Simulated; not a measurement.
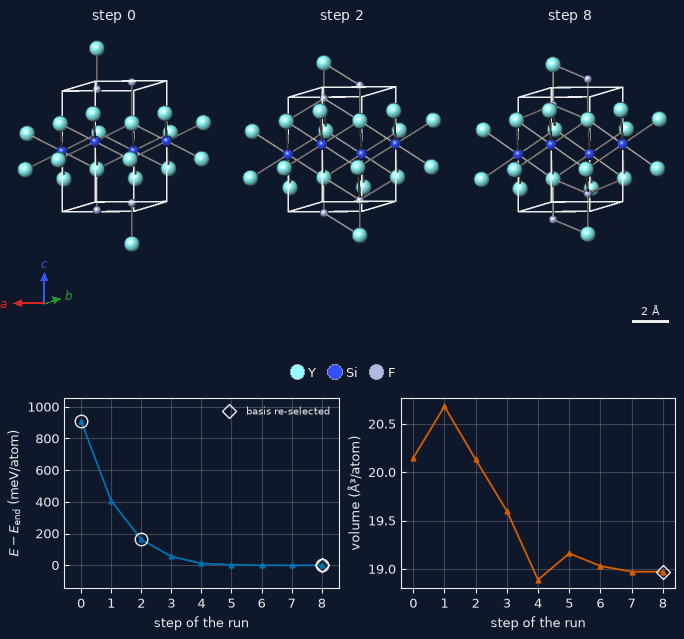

Frames of a relaxation of solid Y2SiF2 (a generated structure, set up in P-3m1) (coarse preliminary run), marked on the history of the run. A ball-and-stick model of the cell of the calculation, seen from a free direction.

These are results of DFT PBE, scalar-relativistic, plane waves, PAW, not measurements. Set-up: plane-wave cutoff 420 eV; k-point mesh 6 × 6 × 4; occupations gaussian; smearing width 0.1 eV; no spin polarisation; cell and atoms relaxed; force threshold 0.04 eV/Å; at most 70 steps.

Describe the path.

The largest moves relative to the cell, 0.55 Å, are those of F atoms. By element the largest moves are F 0.55 Å, Y 0.45 Å. Si stays in place. The volume changes by −5.8 %, with a = b 4.087 → 4.074 Å (−0.3 %), c 6.965 → 6.601 Å (−5.2 %). Near-neighbour distances that change, for instance: F–Y 3.193 → 2.571 Å, Y–Y 3.404 → 3.989 Å, Si–Y 2.659 → 2.851 Å, F–Y 2.361 → 2.340 Å. New near contacts form: F–Y (3.19 → 2.57 Å). Among the angles between lasting bonds that change: Y–Si–Y 100.4° → 91.2°, Si–Y–Si 100.4° → 91.2°, Y–Si–Y 79.6° → 88.8°. The space group stays P-3m1 (No. 164). Over 7 accepted moves (8 points after the start) the energy falls by 911 meV per atom. The largest force component goes from 7.4 to 0.012 eV/Å. The pressure goes from 10.56 to −0.22 GPa. At 1 point the geometry stayed and the basis and grid were re-selected for the new cell (energy shift of 1.0 meV per atom at most each time). Cost: 57 s on 1 thread of Arm Neoverse N1, on a shared host, peak memory 0.39 GiB. Energy changes below include the shifts from bases selected anew. From step 0 to 2: Y atoms move most (0.37 Å), energy −748 meV per atom. From step 2 to 8: F atoms move most (0.37 Å), volume −5.8 %, energy −163 meV per atom.

| step | E − E(0), meV/atom | largest force component, eV/Å | pressure, GPa | volume, Å³/atom | note |
| --- | --- | --- | --- | --- | --- |
| 0 | 0.00 | 7.3944 | 10.56 | 20.149 |  |
| 1 | -503.81 | 3.7071 | 3.87 | 20.680 |  |
| 2 | -748.38 | 2.2063 | 3.73 | 20.132 |  |
| 3 | -856.31 | 1.3403 | 1.75 | 19.600 |  |
| 4 | -900.03 | 0.8959 | 0.99 | 18.889 |  |
| 5 | -908.78 | 0.1993 | -0.25 | 19.162 |  |
| 6 | -911.55 | 0.0554 | -0.07 | 19.032 |  |
| 7 | -912.26 | 0.0119 | -0.08 | 18.972 |  |
| 8 | -911.25 | 0.0118 | -0.22 | 18.972 | same geometry, new basis |

Limits of the set-up: without a dispersion correction the spacing of layers or molecules that only dispersion holds together is unreliable.
